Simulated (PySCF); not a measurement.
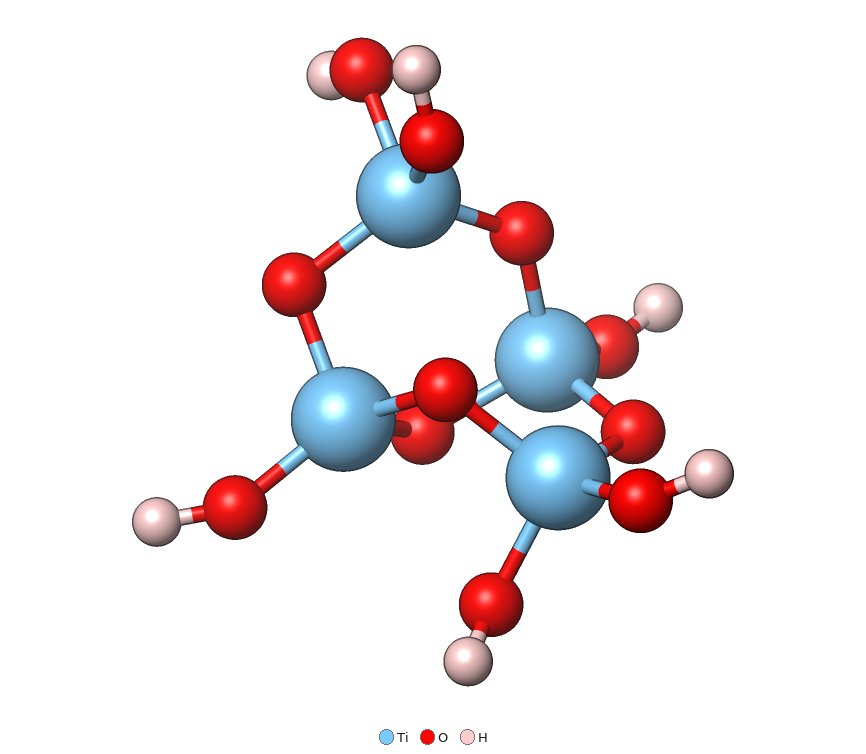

The species is neutral and a spin singlet. The geometry was computed by an optimisation with GFN2-xTB. No frequency run is at hand to confirm it as a minimum. Properties computed with PBE/def2-SVP, gas phase (PySCF 2.14.0). Excitations: vertical, linear response.

Computed properties:

The species is H6O11Ti4.
- dipole moment: 0.48 D
- HOMO energy (Kohn–Sham orbital): −6.80 eV
- LUMO energy (Kohn–Sham orbital): −2.36 eV
- HOMO–LUMO gap: 4.44 eV
- mean static polarisability: 143.5 bohr³
- lowest vertical singlet excitation: 4.46 eV
- its oscillator strength: 0.000

The geometry is semi-empirical. Around Ti such bond lengths and angles can be off by a tenth of an ångström or more and by several degrees, and values that hang on the shape move with them.

Time and hardware: the TDDFT PBE/def2-SVP run behind this (21 atoms in its input) needed 97 s on one thread of Arm Neoverse V2, with a peak memory of 0.66 GiB. The host was shared with other jobs, which can slow a run.
